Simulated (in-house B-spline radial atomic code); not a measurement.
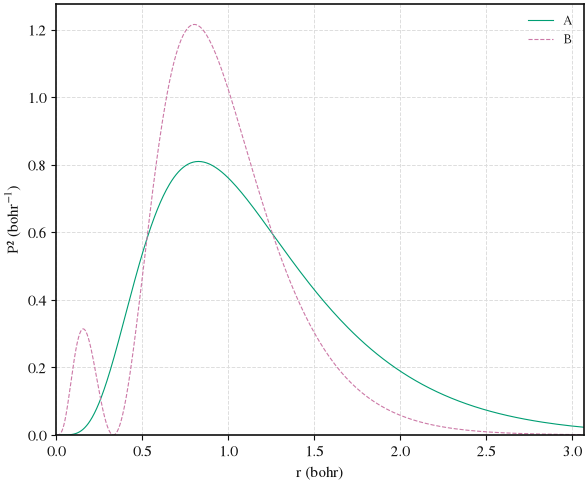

System: Cr²⁺ (Z = 24, 22 electrons), configuration [Ar] 3d4 (high spin). Method: non-relativistic Hartree-Fock, spin-polarised, average of configuration, point nucleus, basis-set limit; computed with an in-house B-spline radial code.

The plot shows the radial probability densities P² of 3p up and 3d up.

### Which curve belongs to which orbital?

A is 3d up; B is 3p up. 3p up: outer maximum at 0.803 bohr, ⟨r⟩ = 0.960 bohr, 1 node, eigenvalue −83.3 eV; 3d up: outer maximum at 0.827 bohr, ⟨r⟩ = 1.18 bohr, 0 nodes, eigenvalue −32.6 eV.

Cost: the calculation behind this took 0.22 s on one thread (processor not recorded).
